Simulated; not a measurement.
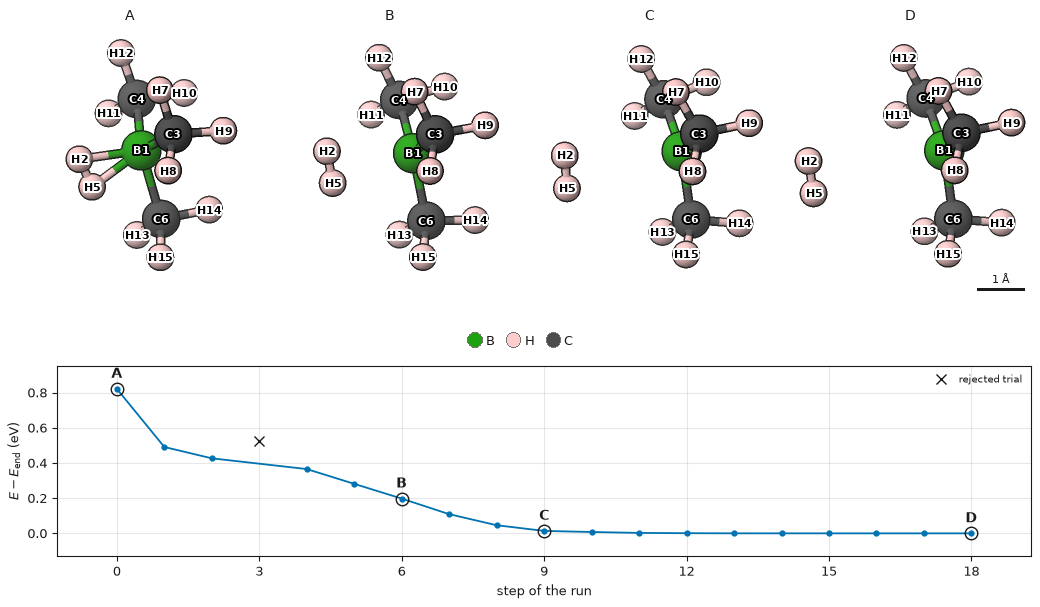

Frames of a relaxation of C₃H₁₁B (started from a transition state, displaced along its imaginary mode), marked on the history of the run. Style: ball-and-stick. Shown from a free direction.

Theory: RKS PBE0-D4/def2-TZVP. (force threshold 0.005 eV/Å; at most 200 steps)

**What happens along the run?**

After 17 accepted moves (18 points after the start) the energy has fallen by 0.821 eV. Largest force component: 3.1 eV/Å at the start, 0.0046 eV/Å at the end. The line search rejected the trial step at point 3 of the run, counted from 0. H5 moves most after the best rigid fit: 1.32 Å. By element the largest moves are H 1.32 Å, B 0.52 Å, C 0.28 Å. Among the contacts that change: B1–H5 1.324 → 3.030 Å, B1–H2 1.396 → 3.056 Å, B1–C6 1.641 → 1.571 Å, H2–H5 0.705 → 0.747 Å. Bonds break: B1–H2 (1.40 → 3.06 Å), B1–H5 (1.32 → 3.03 Å). Bond angles that change, for instance: B1–C6–H14 99.5° → 106.7°, C3–B1–C6 112.9° → 119.8°, H13–C6–H14 108.3° → 105.9°. Cost: 77 s on 4 threads of Arm Neoverse N1 (shared host). From step 0 to 6: H5 moves most (0.45 Å), energy −0.624 eV. From step 6 to 9: H5 moves most (0.59 Å), energy −0.184 eV. From step 9 to 18: H2 moves most (0.37 Å), energy −0.014 eV.
